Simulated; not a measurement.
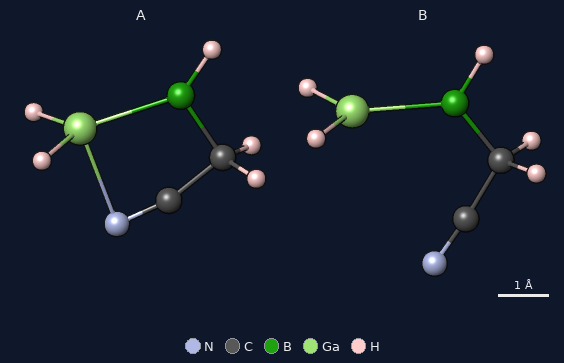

Two geometries of C2H5BGaN, drawn at one scale. One is the start of a relaxation, the other its converged end. A ball-and-stick model, seen at a tilt.

Computed with RKS PBE0-D4/def2-TZVP. (force threshold 0.005 eV/Å; at most 150 steps)

**Which of the two is the end point?**

Structure B is the relaxed one. The start comes from GFN2-xTB. The N atom moves most after the best rigid fit: 1.14 Å. By element the largest moves are N 1.14 Å, H 0.54 Å, C 0.51 Å, Ga 0.43 Å, B 0.23 Å. Near-neighbour distances that change, for instance: Ga–N 2.235 → 3.765 Å, C–Ga 2.419 → 3.334 Å, B–Ga 2.144 → 2.082 Å, B–C 1.615 → 1.578 Å. Bonds break, among them: Ga–N (2.23 → 3.76 Å). Bond angles that change, for instance: C–B–Ga 103.5° → 122.7°, Ga–B–H 140.7° → 123.0°, C–C–B 98.4° → 114.5°. After 13 accepted moves (14 points after the start) the energy has fallen by 30.4 kJ/mol. Largest force component: 0.83 eV/Å at the start, 0.0048 eV/Å at the end. The line search rejected the trial step at point 4 of the run, counted from 0.

The PBE0-D4/def2-TZVP relaxation behind this (10 atoms in its input) needed 20 s of wall time on 4 threads of AMD EPYC 9R45. Command: `dft run in.yaml --threads 4 --pin off --events-out ev --progress --plain --max-ram 10444MiB`. The host was shared with other jobs. The program was a development build.
